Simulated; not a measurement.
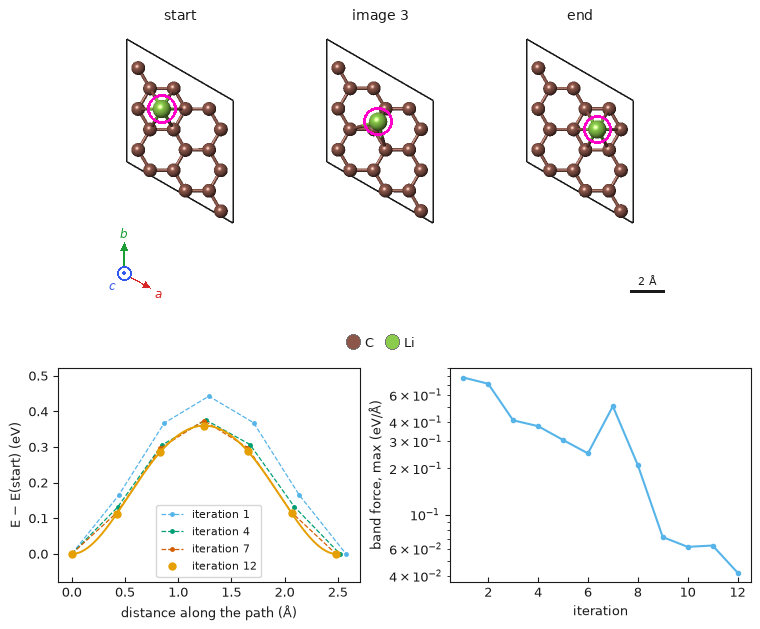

NEB run on Li on graphene monolayer (19 atoms in the cell). Images are numbered from 0 (start) to 6 (end). The plot follows the band through its iterations. Style: ball-and-stick. Shown: the simulation cell, with the vacuum cut short (origin moved), along the c axis. The moving atom is ringed, with any periodic copies. Bonds to atoms that aren't drawn are left out.

Theory: DFT PBE, scalar-relativistic, plane waves, PAW. Run with plane-wave cutoff 420 eV; k-point mesh 2 × 2 × 1; Gaussian smearing 0.05 eV; spin collinear; 5 movable images; climbing image; force threshold 0.05 eV/Å; iteration limit 72; spring constant 2.0 eV/Å²; optimiser L-BFGS; starting path by image-dependent pair potential.

### How did the profile develop, and is the result final?

The run is converged, with reservations. The band converged in 12 iterations. The largest component of the band force went from 0.78 to 0.042 eV/Å. The climbing image converged on the top of the path. A check of its curvatures didn't confirm a first-order saddle. The first iteration put the highest image at 0.44 eV. The barrier is about 0.36 eV in both directions, with image 3 at the top; the ends have the same energy.

Limits of the set-up: the k-point mesh may be coarse for a cell with partly filled bands; the periodic images lie only 7.4 Å apart, so the values are limited by the cell's size.

The run took 4.5 min on 2 threads of AMD EPYC 7B13 (Zen 3), with other jobs on the host, peak memory 1.9 GiB.
